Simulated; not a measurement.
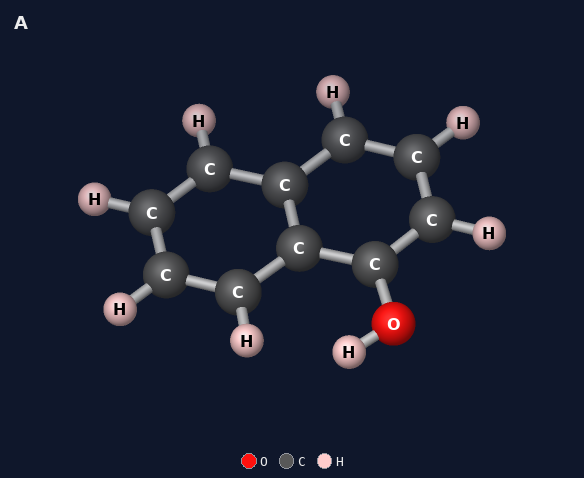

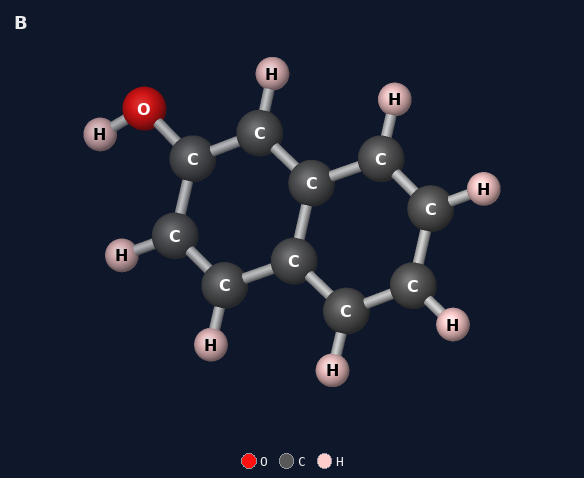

2 stationary structures of one formula. Geometries: PBE0-D4/def2-TZVP. Electronic energies: CCSD(T)/CBS (MP2 limit from def2-TZVPP and def2-QZVPP plus CCSD(T) − MP2), without zero-point energy. No frequency run is at hand to confirm each as a minimum.

### Are they conformers, stereoisomers or constitutional isomers?

They are constitutional isomers of C10H8O: A `Oc1cccc2ccccc12`, B `Oc1ccc2ccccc2c1`.

### Which structure is the most stable?

B is lowest; A lies 0.029 eV above it.

Give E(B) − E(A) in eV at these levels too: r2SCAN0-D4/def2-TZVPP; BLYP-D4/def2-TZVPP; r2SCAN-D4/def2-TZVPP; RHF-CCSD(T) (frozen core)/def2-SVP; ωB97M-V/def2-QZVPP; revPBE-D4/def2-TZVPP; RHF-CCSD(T) (frozen core)/def2-TZVPP; PBE-D4/def2-TZVPP.

```csv
level,E(B) − E(A) (eV)
r2SCAN0-D4/def2-TZVPP,−0.035
BLYP-D4/def2-TZVPP,−0.028
r2SCAN-D4/def2-TZVPP,−0.031
RHF-CCSD(T) (frozen core)/def2-SVP,−0.027
ωB97M-V/def2-QZVPP,−0.037
revPBE-D4/def2-TZVPP,−0.025
RHF-CCSD(T) (frozen core)/def2-TZVPP,−0.029
PBE-D4/def2-TZVPP,−0.024
```

Time and hardware: 16 of the runs behind this (inputs of 19 atoms) needed 3.4 to 33 s of wall time each (median 5.5 s), on one NVIDIA H100 GPU, with 4 threads of AMD EPYC 7R13. The hosts and some GPUs were shared, so the times are rough. The program was a development build.
